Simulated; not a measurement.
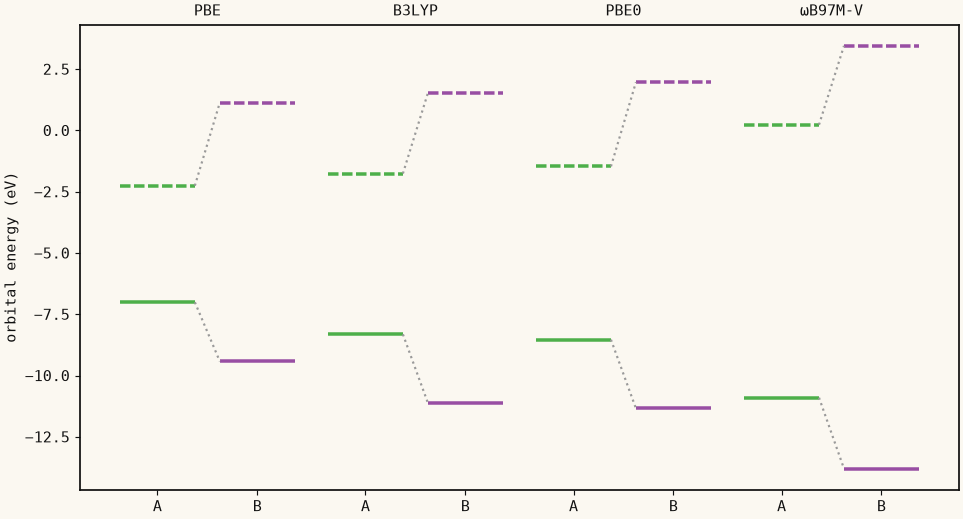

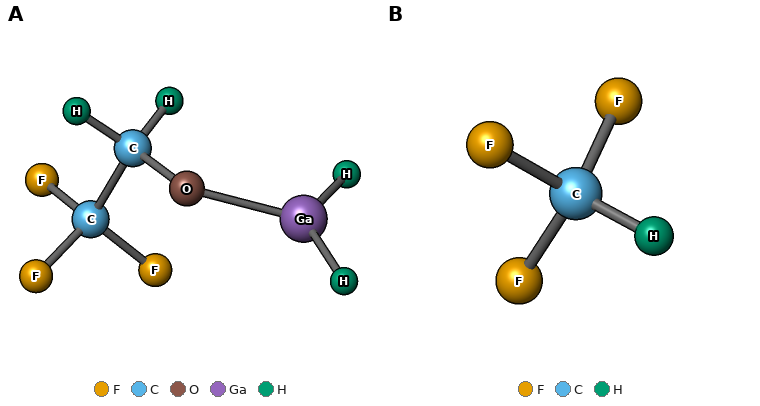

One change: A, C₂H₄F₃GaO (SMILES FC(F)(F)C[O][GaH2]), becomes B, CHF₃ (SMILES FC(F)F). CH₄GaO (bound through C) on C is replaced by H. HOMO (solid) and LUMO (dashed) computed in def2-TZVPP at PBE0-D4/def2-TZVP geometries, both minima by their frequencies, gas phase. Empty levels above zero depend strongly on the basis.

**What does the change do to HOMO and LUMO?**

PBE: the HOMO falls by 2.41 eV, the LUMO rises by 3.39 eV, and the separation goes from 4.75 to 10.56 eV. B3LYP: the HOMO falls by 2.80 eV, the LUMO rises by 3.28 eV, and the separation goes from 6.56 to 12.64 eV. PBE0: the HOMO falls by 2.80 eV, the LUMO rises by 3.43 eV, and the separation goes from 7.07 to 13.31 eV. ωB97M-V: the HOMO falls by 2.90 eV, the LUMO rises by 3.22 eV, and the separation goes from 11.14 to 17.25 eV.

**Do the functionals agree on the effect?**

They agree on the direction for both levels; the HOMO shift lies between −2.90 and −2.41 eV and the LUMO shift between 3.22 and 3.43 eV, while the separations themselves differ by up to 6.7 eV between functionals.

Known limits of this run: one conformer of each flexible molecule.
